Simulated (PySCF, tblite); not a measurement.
**C₆H₁₂BFO₄, a cluster of ions as drawn: infrared bands, interaction energy, NMR shifts and core binding energies**

Wanted: the infrared bands, interaction energy, NMR shifts and core binding energies for `FCCC[c+]1cc1` with `O[B-](O)(O)O`.

Programs: tblite 0.8.0 and PySCF 2.14.0. All values are calculated, for the isolated system unless a continuum is named. Atoms count from 0, parts from 1.

## Step 1: The system as given

24 atoms, charge 0, multiplicity 1; geometry: rigid parts in contact. Parts: 1 = atoms 0–14, `FCCC[c+]1cc1`, charge 1; 2 = atoms 15–23, `O[B-](O)(O)O`, charge -1.

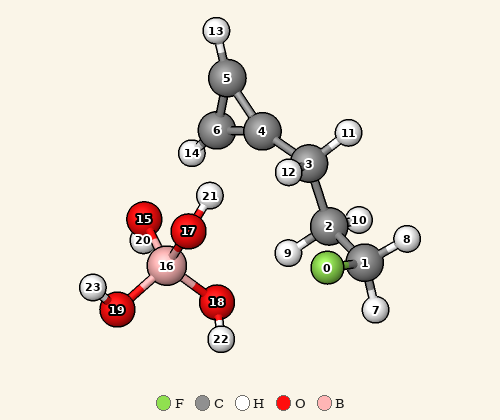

The starting geometry (fluorine green, carbon grey, hydrogen white, oxygen red, boron pink), atoms numbered.

## Step 2: Docking the parts with GFN2-xTB

What the job is given:

```
{"job": {"kind": "dock", "xc": "GFN2-xTB", "basis": "xTB"}, "charge": 0, "multiplicity": 1, "parts": [{"atoms": "0-14", "charge": 1, "multiplicity": 1}, {"atoms": "15-23", "charge": -1, "multiplicity": 1}]}
F      2.330137     1.330675     0.386890
C      2.282879     0.213593    -0.409224
C      0.970293    -0.514970    -0.132787
C     -0.201487     0.452067    -0.354240
C     -1.452000     0.038053     0.185953
C     -2.836108     0.177594     0.314917
C     -2.201390    -0.806676     1.009029
H      3.147538    -0.404850    -0.158355
H      2.355166     0.558858    -1.445032
H      0.972409    -0.861172     0.901740
H      0.893331    -1.377432    -0.793128
H     -0.314575     0.735394    -1.408444
H      0.049681     1.402633     0.154131
H     -3.741123     0.684770     0.058938
H     -2.254751    -1.628538     1.689614
O     -1.247451    -1.007970     3.287180
B      0.098891    -0.383171     3.354663
O      0.034750     0.917281     2.639470
O      1.070130    -1.326441     2.743162
O      0.538398    -0.115993     4.748345
H     -1.116186    -1.932918     3.485839
H     -0.501327     0.762986     1.864227
H      1.931226    -1.047494     3.047749
H      0.082859     0.678980     5.017834
```

Method: GFN2-xTB search for minima from random contacts, gas phase.

On the command line:

```
> OMP_NUM_THREADS=1 python cluster_run.py task.json out
```

This one command runs all jobs of the session in turn.

The log of the run:

```text
step      E/eV     max force
  0   -1118.51562    2.002
  1   -1118.59477    0.969
  2   -1118.62742    1.237
  3   -1118.65441    0.346
  4   -1118.67023    0.339
  5   -1118.71945    0.630
  6   -1118.75350    0.656
  7   -1118.80024    0.542
  8   -1118.85911    0.772
  9   -1118.99929    1.495
 10   -1119.15158    2.665
 11   -1119.37676    3.385
 12   -1119.77212    3.473
 13   -1120.15607    2.707
 14   -1120.58062    2.553
 15   -1120.78558    1.291
 16   -1120.91437    0.882
 17   -1121.02861    0.859
 18   -1121.13217    0.808
 19   -1121.22459    0.726
 20   -1121.28821    0.494
 21   -1121.35725    0.703
 22   -1121.42886    0.708
 23   -1121.48305    0.671
 24   -1121.53588    0.820
 25   -1121.57830    1.053
 26   -1121.64890    0.793
 27   -1121.72104    0.588
 28   -1121.74991    0.431
 29   -1121.77546    0.525
 30   -1121.80200    0.459
 31   -1121.82772    0.423
 32   -1121.85303    0.462
 33   -1121.86839    0.552
 34   -1121.88005    0.333
 35   -1121.89027    0.195
 36   -1121.89816    0.275
 37   -1121.90608    0.259
 38   -1121.91525    0.221
 39   -1121.92463    0.238
 40   -1121.93505    0.307
 41   -1121.94857    0.370
 42   -1121.96649    0.358
 43   -1121.98707    0.333
 44   -1122.00204    0.352
 45   -1122.01113    0.440
 46   -1122.02350    0.303
 47   -1122.03850    0.410
 48   -1122.05256    0.502
 49   -1122.06534    0.270
 50   -1122.07597    0.430
 51   -1122.08460    0.292
 52   -1122.09105    0.267
 53   -1122.09873    0.188
 54   -1122.10824    0.199
 55   -1122.11421    0.198
 56   -1122.12068    0.147
 57   -1122.12465    0.118
 58   -1122.12808    0.212
 59   -1122.12909    0.287
 60   -1122.13219    0.133
 61   -1122.13404    0.141
 62   -1122.13708    0.157
 63   -1122.14021    0.169
 64   -1122.14470    0.179
 65   -1122.14837    0.128
 66   -1122.15071    0.127
 67   -1122.15211    0.194
 68   -1122.15412    0.129
 69   -1122.15715    0.091
 70   -1122.15904    0.116
 71   -1122.16131    0.146
 72   -1122.16373    0.150
 73   -1122.16738    0.191
 74   -1122.17177    0.146
 75   -1122.17453    0.154
 76   -1122.17657    0.208
 77   -1122.17896    0.098
 78   -1122.18169    0.151
 79   -1122.18306    0.085
 80   -1122.18437    0.081
 81   -1122.18542    0.079
 82   -1122.18648    0.090
 83   -1122.18772    0.092
 84   -1122.18909    0.094
 85   -1122.19029    0.097
 86   -1122.19123    0.088
 87   -1122.19209    0.073
 88   -1122.19304    0.103
 89   -1122.19418    0.078
 90   -1122.19548    0.079
 91   -1122.19712    0.085
 92   -1122.19966    0.142
 93   -1122.20338    0.173
 94   -1122.20836    0.229
 95   -1122.21295    0.179
 96   -1122.21653    0.272
 97   -1122.21944    0.184
 98   -1122.22231    0.188
 99   -1122.22509    0.140
100   -1122.22852    0.132
101   -1122.23116    0.105
102   -1122.23378    0.120
103   -1122.23639    0.123
104   -1122.23882    0.119
105   -1122.24133    0.163
106   -1122.24423    0.159
107   -1122.24726    0.113
108   -1122.25026    0.094
109   -1122.25117    0.061
110   -1122.25244    0.065
111   -1122.25324    0.065
112   -1122.25414    0.106
113   -1122.25504    0.100
114   -1122.25596    0.108
115   -1122.25711    0.099
116   -1122.25814    0.101
117   -1122.25907    0.093
118   -1122.25988    0.087
119   -1122.26082    0.081
120   -1122.26195    0.078
121   -1122.26318    0.079
122   -1122.26459    0.109
123   -1122.26615    0.152
124   -1122.26815    0.123
125   -1122.27003    0.115
126   -1122.27155    0.060
127   -1122.27213    0.061
128   -1122.27279    0.056
129   -1122.27322    0.043
130   -1122.27369    0.053
131   -1122.27406    0.040
132   -1122.27438    0.042
133   -1122.27459    0.029
134   -1122.27477    0.027
135   -1122.27491    0.038
136   -1122.27504    0.026
137   -1122.27516    0.025
138   -1122.27532    0.028
139   -1122.27554    0.036
140   -1122.27587    0.047
141   -1122.27624    0.043
142   -1122.27657    0.038
143   -1122.27683    0.036
144   -1122.27708    0.041
145   -1122.27734    0.035
146   -1122.27760    0.031
147   -1122.27786    0.029
148   -1122.27812    0.038
149   -1122.27842    0.040
150   -1122.27876    0.033
151   -1122.27912    0.041
152   -1122.27952    0.045
153   -1122.27996    0.040
154   -1122.28040    0.050
155   -1122.28084    0.040
156   -1122.28121    0.040
157   -1122.28159    0.043
158   -1122.28195    0.051
159   -1122.28232    0.057
160   -1122.28266    0.046
161   -1122.28297    0.036
162   -1122.28321    0.029
163   -1122.28340    0.031
164   -1122.28354    0.023
165   -1122.28369    0.028
166   -1122.28390    0.041
167   -1122.28416    0.042
168   -1122.28445    0.039
169   -1122.28474    0.043
170   -1122.28508    0.041
171   -1122.28557    0.056
172   -1122.28621    0.061
173   -1122.28694    0.066
174   -1122.28751    0.062
175   -1122.28811    0.061
176   -1122.28874    0.057
177   -1122.28993    0.056
178   -1122.29043    0.046
179   -1122.29116    0.044
180   -1122.29157    0.036
181   -1122.29199    0.036
182   -1122.29240    0.041
183   -1122.29281    0.041
184   -1122.29320    0.042
185   -1122.29351    0.041
186   -1122.29375    0.034
187   -1122.29399    0.035
188   -1122.29421    0.037
189   -1122.29442    0.036
190   -1122.29466    0.038
191   -1122.29495    0.047
192   -1122.29536    0.053
193   -1122.29586    0.069
194   -1122.29647    0.073
195   -1122.29711    0.061
196   -1122.29784    0.056
197   -1122.29857    0.068
198   -1122.29927    0.056
199   -1122.29978    0.064
200   -1122.30027    0.051
201   -1122.30027    0.051
202   -1122.30532    0.038
203   -1122.30771    0.098
204   -1122.30920    0.118
205   -1122.31023    0.156
206   -1122.31198    0.077
207   -1122.31302    0.168
208   -1122.31373    0.179
209   -1122.31017    0.481
210   -1122.31435    0.102
211   -1122.31412    0.200
212   -1122.31586    0.038
213   -1122.31620    0.069
214   -1122.31637    0.111
215   -1122.31647    0.098
216   -1122.31685    0.094
217   -1122.31708    0.068
218   -1122.31708    0.084
219   -1122.31732    0.019
220   -1122.31739    0.026
221   -1122.31744    0.036
222   -1122.31751    0.017
223   -1122.31753    0.018
224   -1122.31755    0.015
225   -1122.31757    0.014

distinct minima (kcal/mol above the lowest): 0.00 2.16 29.57
binding energy -179.103 kcal/mol
```

Wall time 27 s (1 thread of Arm Neoverse V1, shared host).

Along the way:

```csv
step,energy from step 0 (eV),largest force (eV/Å)
0,0.0000,2.0017
9,-0.4837,1.4952
18,-2.6166,0.8077
27,-3.2054,0.5877
36,-3.3825,0.2745
45,-3.4955,0.4396
54,-3.5926,0.1993
63,-3.6246,0.1698
72,-3.6481,0.1501
81,-3.6698,0.0792
90,-3.6799,0.0795
99,-3.7095,0.1402
108,-3.7346,0.0942
117,-3.7435,0.0934
126,-3.7559,0.0601
135,-3.7593,0.0383
144,-3.7615,0.0410
153,-3.7643,0.0401
162,-3.7676,0.0287
171,-3.7700,0.0555
180,-3.7760,0.0363
189,-3.7788,0.0353
198,-3.7837,0.0558
207,-3.7974,0.1683
216,-3.8012,0.0941
225,-3.8020,0.0142
```

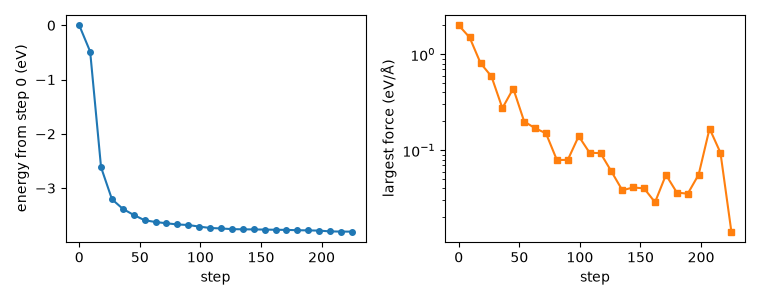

Energy and force, step by step.

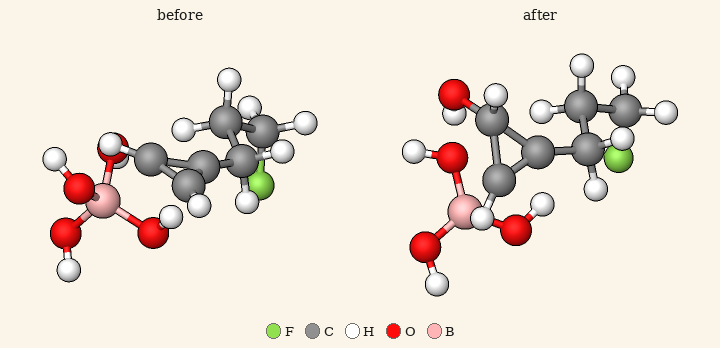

Before and after, at one scale.

Distances of close pairs at the start and the end, largest changes first:

```csv
bond,before (Å),after (Å),change (Å)
O15–B16,1.486,3.767,+2.281
C6–O15,2.478,1.402,-1.076
B16–O17,1.486,1.349,-0.137
C5–C6,1.361,1.495,+0.134
B16–O19,1.486,1.358,-0.127
B16–O18,1.486,1.373,-0.113
C4–C6,1.397,1.490,+0.092
C4–C5,1.397,1.309,-0.088
```

Bonds of the start that broke: O15–B16.

Bonds that formed: C6–O15.

Contacts between the parts in the structure taken on (a selection, picked against the atoms' radii; other short pairs can be missing):

```csv
atoms,distance (Å),kind (by distance and angle),angle (°)
C6···O15,1.40,bonding distance,–
H21···F0,2.24,hydrogen bond,166
H9···O18,2.50,weak hydrogen bond,155
```

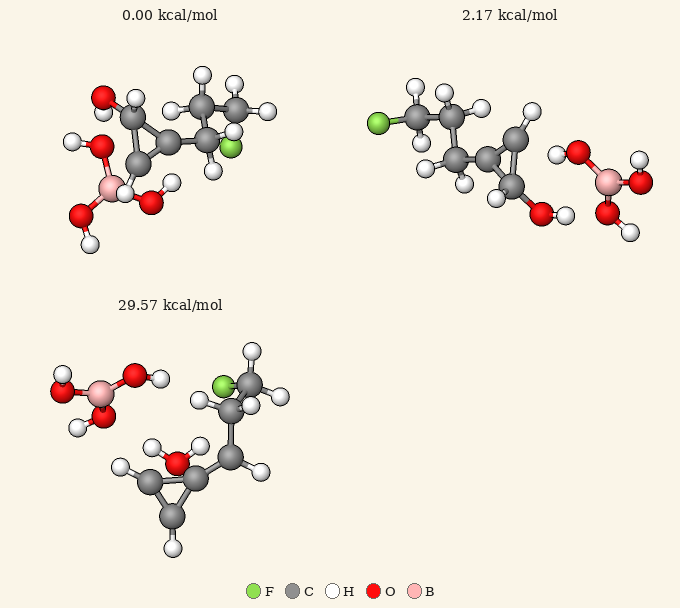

The minima found from 4 starts, with xTB energies counted from the lowest.

## Step 3: Harmonic vibrations: GFN2-xTB

What the job is given:

```
{"job": {"kind": "ir", "xc": "GFN2-xTB", "basis": "xTB"}, "charge": 0, "multiplicity": 1, "parts": [{"atoms": "0-14", "charge": 1, "multiplicity": 1}, {"atoms": "15-23", "charge": -1, "multiplicity": 1}]}
F      2.534177     1.182997     0.141469
C      2.116248     0.229157    -0.765855
C      0.879096    -0.474030    -0.234131
C     -0.339464     0.460887    -0.205457
C     -1.415866    -0.145374     0.594026
C     -2.323500    -0.075705     1.535233
C     -2.046164    -1.437559     0.984468
H      2.954022    -0.463184    -0.890893
H      1.921682     0.758926    -1.703609
H      1.091031    -0.827196     0.778000
H      0.668279    -1.343739    -0.857009
H     -0.693982     0.633704    -1.226860
H     -0.067409     1.426561     0.229500
H     -2.862487     0.502471     2.244789
H     -2.758692    -1.953375     0.350249
O     -1.341117    -2.400252     1.719718
B      0.443037     0.341323     3.588052
O      0.870864     1.379617     2.841265
O      0.732452    -0.958110     3.252273
O     -0.296782     0.566410     4.704677
H     -0.621583    -1.955024     2.190955
H      1.436675     1.179860     2.094380
H      0.471080    -1.573495     3.938426
H     -0.461320     1.491143     4.882857
```

With the program's defaults for keys left out, this is: GFN2-xTB harmonic vibrations, gas phase.

The log of the run:

```text
mode    cm-1     km/mol
  1      22.3      1.20
  2      37.0      0.50
  3      46.9      1.72
  4      59.9      1.91
  5      63.9      1.94
  6      78.8      4.07
  7      95.4      0.36
  8     107.8      2.48
  9     143.1      4.29
 10     144.7      1.02
 11     259.9      2.72
 12     300.9      2.24
 13     341.0      3.00
 14     387.6     21.10
 15     401.7     25.10
 16     442.7     55.10
 17     468.1     44.06
 18     478.7     16.05
 19     525.8     22.31
 20     563.8     17.36
 21     570.3     20.50
 22     603.1     88.08
 23     642.9    602.12
 24     694.1      4.74
 25     759.7      2.15
 26     792.4      6.49
 27     842.6      4.03
 28     896.6      1.35
 29     916.1     11.15
 30     934.5     37.86
 31     951.5    136.64
 32     958.5    148.50
 33     967.5     54.98
 34     985.1    173.15
 35    1006.4      7.42
 36    1048.6     25.73
 37    1072.9     21.82
 38    1095.1     13.42
 39    1101.9     40.18
 40    1155.2      7.77
 41    1198.6     10.99
 42    1212.4     18.29
 43    1249.6      4.84
 44    1259.1      9.19
 45    1269.4    476.93
 46    1285.4      2.39
 47    1321.7      9.12
 48    1329.3    508.91
 49    1353.8     46.99
 50    1373.9    204.76
 51    1444.4      1.32
 52    1456.8      0.66
 53    1471.4      4.35
 54    1859.5     26.09
 55    2938.4     23.04
 56    2953.0     24.84
 57    2961.1     30.66
 58    2967.6     19.21
 59    2993.9     18.49
 60    3008.5     13.99
 61    3010.6     75.87
 62    3225.2      8.55
 63    3450.7    139.81
 64    3614.3     90.77
 65    3627.1     34.08
 66    3657.4     29.78
```

It took 2 s on 1 thread of Arm Neoverse V1, shared host; peak memory 0.19 GiB.

The strongest bands and the atoms that carry them:

```csv
cm⁻¹,km/mol,atoms
643,602.1,"H22 37 %, B16 16 %, H21 14 %, H20 10 %"
958,148.5,"H23 70 %, O19 15 %"
985,173.2,"H22 43 %, C6 17 %, O15 15 %"
1269,476.9,B16 68 %
1329,508.9,"B16 69 %, O17 13 %"
1374,204.8,"C6 30 %, H14 25 %, H20 23 %"
```

Strongest bands of the parts alone (cm⁻¹, km/mol): part 1: 1299 (223), 1393 (156), 1814 (127); part 2: 862 (592), 1101 (451), 1101 (451).

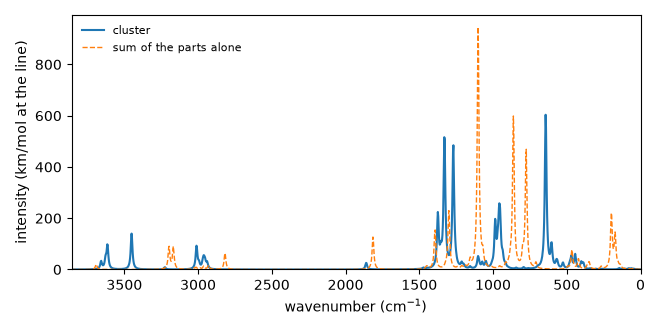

Infrared spectrum, unscaled, lines 14 cm⁻¹ wide, with the parts alone dashed.

On forming the cluster at 298.15 K and 1 atm (harmonic, kcal/mol): zero-point energy +5.26, all enthalpy terms beyond the electronic energy +4.69, −TΔS +13.24.

(Continued in part 2 of 4.)
